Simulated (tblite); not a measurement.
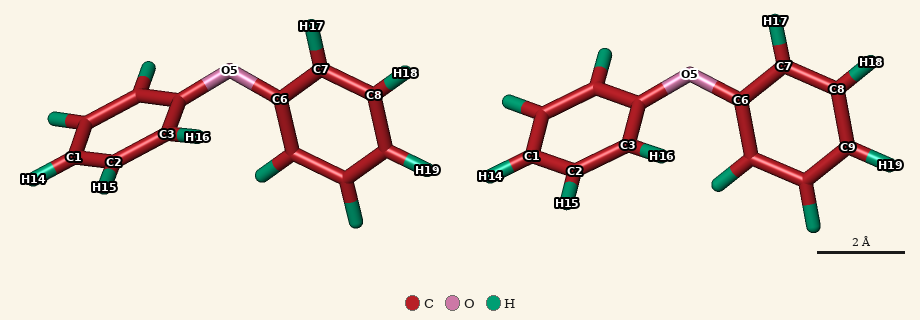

Two geometries of C$_{12}$H$_{10}$O, drawn at one scale. One is the start of a relaxation, the other its converged end. A stick model, seen at a tilt.

Computed with GFN2-xTB geometry optimisation, gas phase (tblite 0.8.0). 

Q: Which of the two is the end point?

A: The right one is the relaxed one. The largest moves after the best rigid fit, 0.55 Å, are those of H atoms. By element the largest moves are H 0.55 Å, C 0.33 Å, O 0.09 Å. Some distances before and after: C–C 1.412 → 1.391 Å, C–C 1.393 → 1.383 Å, C–H 1.090 → 1.080 Å. Bond angles that change, for instance: C–O–C 117.5° → 120.4°. Over 79 geometry steps the energy falls by 13.0 kJ/mol. Cost: 0.6 s on 2 threads of Intel(R) Xeon(R) 6975P-C (shared host).
